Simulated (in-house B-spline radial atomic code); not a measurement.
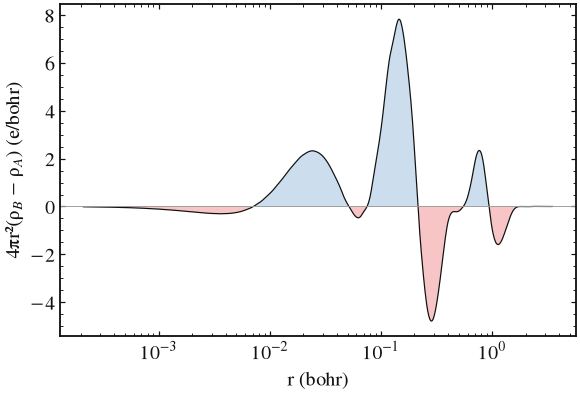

Am⁶⁶⁺ (Z = 95, 29 electrons) was computed in two configurations: [Ar] 3d10 6s1; [Ne] 3s2 3p5 3d10 4s1 7d1 (open shells shared over both j by 2j + 1). The calculation used an in-house B-spline radial code at this level: Dirac-Hartree-Fock, average of configuration, Fermi nucleus, basis-set limit.

The plot shows the radial density of run B less that of run A; on the logarithmic r axis, areas aren't charges.

Assign A and B and describe the change of the density.

A is [Ne] 3s2 3p5 3d10 4s1 7d1 (open shells shared over both j by 2j + 1); B is [Ar] 3d10 6s1. B holds 1.2 electrons more than A where the difference is positive (most at r = 0.15 bohr) and 1.2 electrons fewer where it is negative (most at r = 0.28 bohr), with no net change. The energy of B less that of A is −4742 eV.

Cost: of two timed runs behind this, the shorter took 0.48 s of wall time and the longer 0.62 s, on one thread (processor not recorded).
